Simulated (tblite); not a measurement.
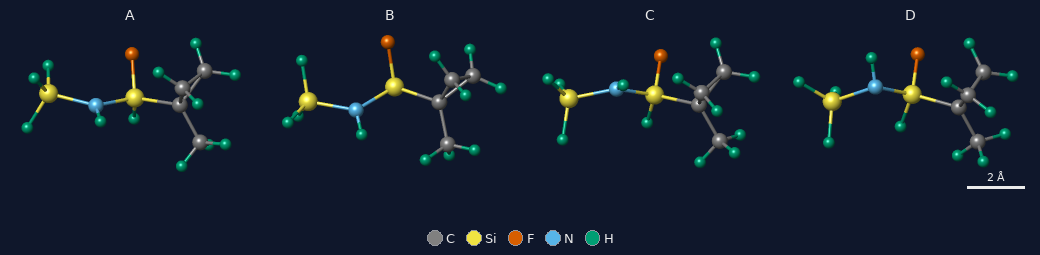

4 geometries from one relaxation of C₄H₁₂FNSi₂, in shuffled order. Style: ball-and-stick. Shown at a tilt.

The calculation used tblite, GFN2-xTB geometry optimisation, gas phase. 

Put them in the order of the run, from the start to the converged end.

D, C, A, B. They are steps 0, 81, 156, 246, at +1.023 eV, +0.146 eV, +0.031 eV relative to the last. An H atom moves most after the best rigid fit: 2.75 Å. By element the largest moves are H 2.75 Å, F 1.17 Å, N 1.03 Å, C 0.67 Å, Si 0.30 Å. Among the contacts that change: N–Si 1.800 → 1.738 Å, N–Si 1.777 → 1.719 Å, F–Si 1.666 → 1.615 Å, H–N 1.054 → 1.006 Å. Bond angles that change, for instance: Si–N–Si 105.6° → 127.7°, F–Si–H 112.6° → 102.8°, Si–N–H 105.6° → 115.3°. Among other motions, torsion angles change about C–Si by about 75°, C–C by about 65°. After 246 geometry steps the energy has fallen by 1.023 eV. The run took 3.5 s on 1 thread of Arm Neoverse N1, with other jobs on the host.
